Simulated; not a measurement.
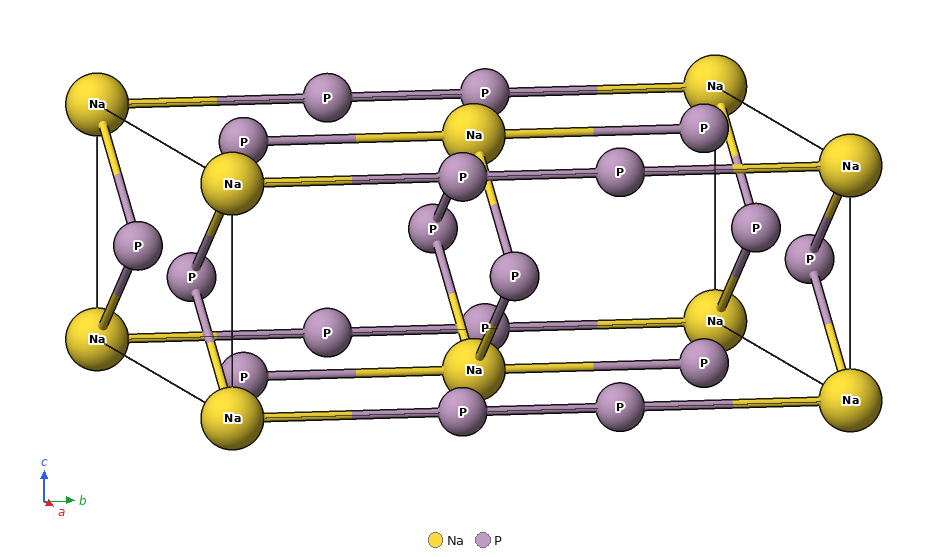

The image is a ball-and-stick drawing of a crystal, viewed slightly off an axis. The frame is the conventional unit cell; atoms at its boundary are shown with their periodic copies. Cell: a = 8.22 Å, b = 8.40 Å, c = 3.14 Å, α = 90.00°, β = 90.00°, γ = 90.00°.

The model was built from a structure type filled with these elements by a generator (whether the compound takes this form wasn't checked). Earlier steps of the study may have refined or changed the cell and positions. It went into a calculation with the program.

> What structure is drawn here?

Its composition is NaP4. Its lattice is base-centred orthorhombic, its space group Cmmm (No. 65). The cell comprises 2 formula units: 2 Na, 8 P.

Level of theory: DFT PBE, scalar-relativistic, plane waves, PAW. Settings were a kinetic-energy cutoff of 420 eV, k-points about 0.18 Å⁻¹ apart, Gaussian smearing of 0.1 eV, no spin polarisation.

> Is it conducting or gapped at this level?

A metal: bands cross the Fermi level.

> How charged are the atoms, by the Bader scheme?

Na +0.80 e; P -0.41 to 0.00 e.

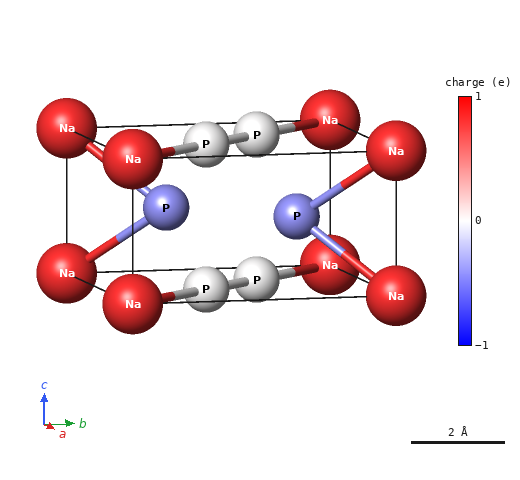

The atoms coloured by those charges. The run's cell of 5 atoms is drawn, so axes and origin can differ from the first picture.

> Does this geometry sit at a stationary point of the energy?

Yes. All forces vanish to within 0.01 eV/Å. The pressure is 0.0 GPa, close to zero.

The PBE single point behind this (5 atoms in its input) took 62 s (wall time) on one thread of Arm Neoverse V2, with a peak memory of 0.54 GiB. Launch command: `dft run input.yaml --threads 1 --pin off --max-ram 2048MiB --backend cpu --events-out ev --progress --plain --runs-dir out`. The host was shared, and the program was a development build.
